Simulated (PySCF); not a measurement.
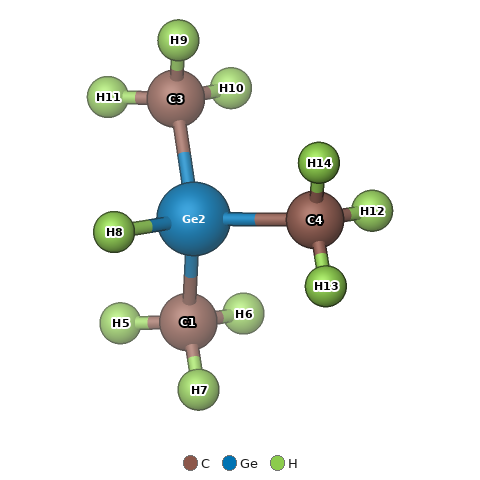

Geometry used (C₃H₁₀Ge, SMILES [CH3][GeH]([CH3])[CH3], singlet).

GIAO shifts, WP04/pcSseg-2 (IEF-PCM chloroform) in PySCF, at a PBE0-D3(BJ)/def2-TZVP geometry (no frequency check), against TMS for ¹H computed at the same level. fully decoupled, line heights follow the number of nuclei, widths are arbitrary (no quadrupolar broadening); values of one conformer, averaged over methyl-type rotors and exact or near symmetry.

Predict the ¹H spectrum.

Answer. 2 signals.


```tsv
δ (ppm)	nuclei	atoms
3.77	1	H8
0.20	9	H5, H6, H7, H9, H10, H11, H12, H13, H14
```

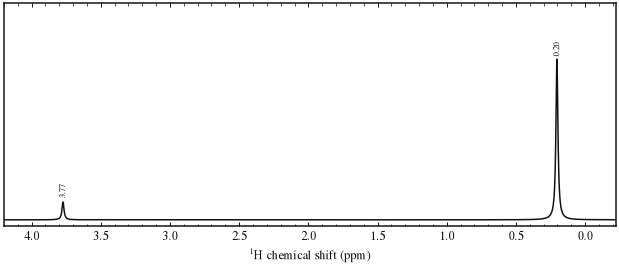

Caveats: relativity, spin-orbit coupling included, is left out, which matters for Ge nuclei and their neighbours.

Timing: the WP04/pcSseg-2 NMR shielding run behind this (14 atoms in its input) took 49 s on one thread of Intel Xeon Platinum 8488C, with a peak memory of 1.5 GiB. The host was shared, so the time is rough.
